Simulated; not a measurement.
# Counting the atoms in a cell of ZrC

ZrC in the cubic space group Pm3̄m, a = 2.922 Å. This is the relaxed structure, by PBE.

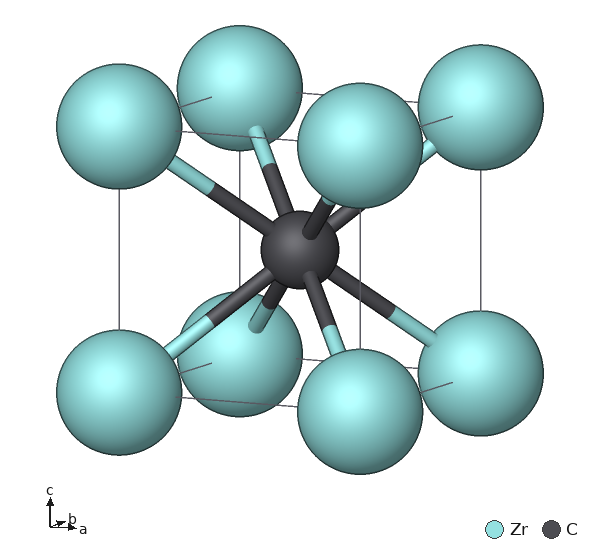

An atom on a face belongs half to this cell, one on an edge a quarter and one at a corner an eighth, since the neighbouring cells share it. That gives:

| element | place | drawn | share of each | atoms |
| --- | --- | --- | --- | --- |
| Zr | at a corner | 8 | 1/8 | 1 |
| C | inside | 1 | 1 | 1 |

So the cell holds 1 Zr and 1 C, which is one formula unit of ZrC.

Its volume is 24.94 Å³ and the atoms in it weigh 103.23 u, so the density is 103.23 × 1.6605 / 24.94 = 6.87 g/cm³.

This arrangement was built for the calculation; it isn't taken from a measured crystal.

Measured cost: 2.9 s on 2 threads of Intel Xeon Platinum 8581C at 2.10GHz (Emerald Rapids), shared host (cell relaxation, PBE, ZrC, 2 atoms, k-mesh 14×14×14, cutoff 420 eV).
